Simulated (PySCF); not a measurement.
**NMR shielding calculation, with input and output: C2H7AlO**

- system: C2H7AlO, SMILES CC[O][AlH2]
- method: GIAO PBE0/6-311+G(2d,p) NMR shielding, non-relativistic, gas phase (PySCF 2.14.0)

The geometry comes from this level: PBE0-D3(BJ)/def2-SVP. Figures and captions count atoms from 1; the log counts them from 0 in places.

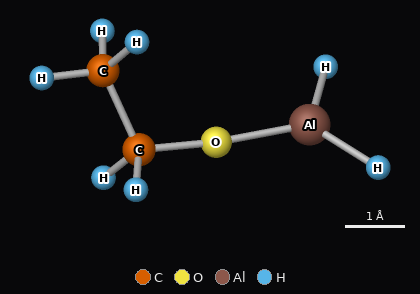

Fig. 1: The input geometry (ball-and-stick view, seen at a tilt). Sticks mark near contacts.

Input file:
```
{"job": {"kind": "nmr", "xc": "PBE0", "basis": "6-311+G(2d,p)", "pop": true}, "charge": 0, "multiplicity": 1}
C     -1.584919     0.205505     0.042633
C     -0.509530    -0.520932    -0.741690
O      0.760106    -0.158751    -0.337385
Al     2.234118     0.350874     0.274191
H     -1.503198     1.294120    -0.099273
H     -2.588150    -0.111525    -0.281725
H     -1.489133    -0.008142     1.118686
H     -0.643952    -1.614179    -0.629035
H     -0.630456    -0.302893    -1.819821
H      3.223258    -0.741494     0.858092
H      2.589136     1.895280     0.230533
```

The first line tells a small driver script what to run in PySCF; the rest is the geometry in Å.

Hardware: 1 CPU thread, shared host.

Command:
```bash
OMP_NUM_THREADS=1 python <driver script> task.json out
```

Output:
```
coarse grid: 9224 points
cycle   1  E = -397.7414554881  dE =  1.548e-01  |g| = 7.621e-01  |ddm| = 2.398e+00
cycle   2  E = -397.4181543303  dE =  3.233e-01  |g| = 1.472e+00  |ddm| = 1.323e+00
cycle   3  E = -397.8476576839  dE = -4.295e-01  |g| = 1.257e-01  |ddm| = 1.004e+00
cycle   4  E = -397.8504347564  dE = -2.777e-03  |g| = 5.605e-02  |ddm| = 1.015e-01
cycle   5  E = -397.8511509458  dE = -7.162e-04  |g| = 7.525e-03  |ddm| = 3.699e-02
cycle   6  E = -397.8511625526  dE = -1.161e-05  |g| = 1.163e-03  |ddm| = 5.862e-03
cycle   7  E = -397.8511627693  dE = -2.167e-07  |g| = 5.823e-04  |ddm| = 1.135e-03
final grid: 83120 points
cycle   8  E = -397.8545346063  dE = -3.083e-05  |g| = 9.015e-03  |ddm| = 3.200e-02
cycle   9  E = -397.8545154977  dE =  1.911e-05  |g| = 1.371e-02  |ddm| = 1.040e-02
cycle  10  E = -397.8545482345  dE = -3.274e-05  |g| = 1.343e-03  |ddm| = 6.571e-03
cycle  11  E = -397.8545486099  dE = -3.755e-07  |g| = 2.508e-04  |ddm| = 9.448e-04
cycle  12  E = -397.8545486253  dE = -1.541e-08  |g| = 2.859e-05  |ddm| = 1.795e-04
cycle  13  E = -397.8545486255  dE = -1.909e-10  |g| = 6.907e-06  |ddm| = 4.268e-05
```

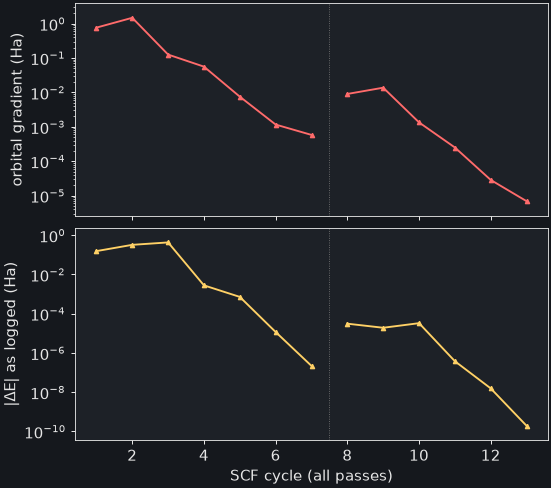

Fig. 2: Convergence of the self-consistent field: orbital gradient and size of the energy change against the SCF cycle. The dotted line marks the change from a coarse to the final integration grid. The first 7 cycles use a coarse grid, the final grid takes over at cycle 8, and the field converges after 13 cycles in all.

```
converged SCF energy = -397.8545486255

GIAO shielding tensors (ppm)
atom      isotropic    diamagn.    paramagn.     s11        s22        s33       span
  0 C      163.719     243.886     -80.167    143.285    162.030    185.841     42.556
  1 C      124.941     239.060    -114.119     96.387    110.752    167.684     71.297
  2 O      231.101     390.879    -159.778    161.183    203.434    328.685    167.502
  3 Al     410.632     794.340    -383.707    344.644    393.910    493.344    148.700
  4 H       30.155      29.320       0.835     27.378     28.465     34.620      7.242
  5 H       30.462      29.000       1.462     27.093     27.683     36.609      9.516
  6 H       30.382      29.437       0.945     27.645     28.692     34.808      7.163
  7 H       27.315      29.016      -1.701     22.464     27.546     31.935      9.471
  8 H       27.376      28.952      -1.576     22.592     27.485     32.050      9.458
  9 H       26.667      28.805      -2.138     23.370     24.663     31.969      8.598
 10 H       26.628      28.748      -2.120     23.247     24.874     31.764      8.517
```

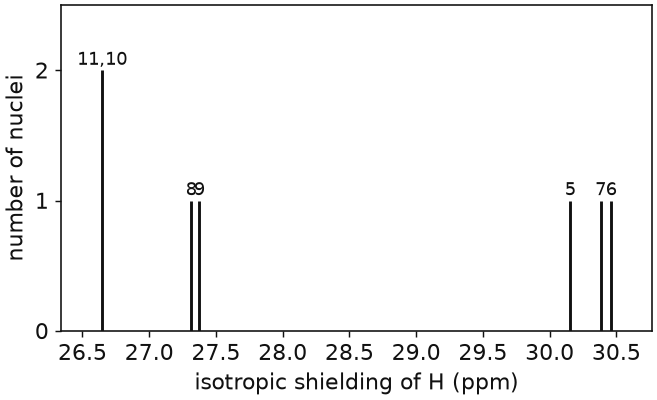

Fig. 3: Isotropic shieldings of the hydrogen nuclei in this fixed geometry, labelled by atom number; shielding grows to the right, so chemical shift grows to the left. The least shielded is H11 (26.6 ppm), the most shielded H6 (30.5 ppm).

Summary:

```json
{"quantity": "outcome", "value": "converged"}
{"quantity": "total energy", "value": "−397.854549 hartree"}
{"quantity": "HOMO", "value": "−7.57 eV"}
{"quantity": "LUMO", "value": "−0.98 eV"}
{"quantity": "dipole moment", "value": "0.91 D"}
{"quantity": "isotropic shielding, C", "value": "124.9 to 163.7 ppm"}
{"quantity": "isotropic shielding, O", "value": "231.1 ppm"}
{"quantity": "isotropic shielding, Al", "value": "410.6 ppm"}
{"quantity": "isotropic shielding, H", "value": "26.6 to 30.5 ppm"}
{"quantity": "wall time", "value": "17 s"}
{"quantity": "peak memory", "value": "0.73 GiB"}
```

Hardware: one thread of Arm Neoverse N1. The machine was shared with other jobs.
